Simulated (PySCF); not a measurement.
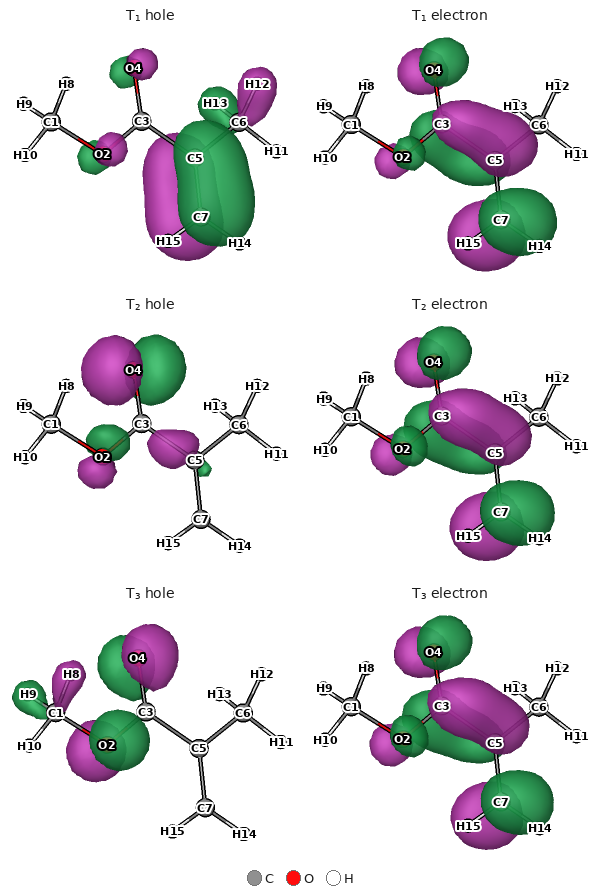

Figure 1: C5H8O2, SMILES `COC(=O)C(C)=C`. Leading natural transition orbitals (TDA triplet states).

Level of theory: PBE/def2-SVP (PySCF), at a geometry from GFN2-xTB. No frequency check shows the geometry to be a minimum. Without diffuse functions Rydberg states are missing, so the states' numbers hold for this basis only.

Coordinates in Å:

```
C1      -2.5301   -0.1608    0.0001
O2      -1.1938   -0.6378    0.0014
C3      -0.2382    0.3058    0.0002
O4      -0.4853    1.4872   -0.0012
C5       1.1382   -0.2592    0.0001
C6       2.2262    0.7667    0.0016
C7       1.3508   -1.5707   -0.0009
H8      -2.7170    0.4494    0.8855
H9      -2.7161    0.4474   -0.8889
H10     -3.1672   -1.0414    0.0007
H11      3.2049    0.2961   -0.0021
H12      2.1297    1.4071    0.8756
H13      2.1306    1.4052   -0.8760
H14      2.3490   -1.9758   -0.0004
H15      0.5373   -2.2742   -0.0022
```

> Describe these excited states.

By state:
- T₁: 3.83 eV (324 nm), spin-forbidden from the singlet ground state, π → π*; the leading pair carries 100 %; hole on C7 (40 %), C5 (32 %) and C6 (6 %), electron on C7 (34 %), C5 (22 %) and C3 (14 %); their centroids lie 0.4 Å apart.
- T₂: 3.96 eV (313 nm), spin-forbidden from the singlet ground state, n → π*; the leading pair carries 100 %; hole on O4 (67 %), O2 (10 %) and C3 (9 %), electron on C7 (28 %), C3 (20 %) and O4 (18 %); their centroids lie 1.6 Å apart.
- T₃: 4.79 eV (259 nm), spin-forbidden from the singlet ground state; the leading pair carries 100 %; hole on O2 (42 %), O4 (35 %) and C1 and C3 (7 % each), electron on C7 (26 %), C3 (22 %) and O4 (19 %); their centroids lie 1.6 Å apart.

The PySCF run behind this (15 atoms in its input) took 4 min of wall time on one thread of Intel Xeon Platinum 8259CL (Skylake/Cascade Lake). The host was shared, so the time is rough.
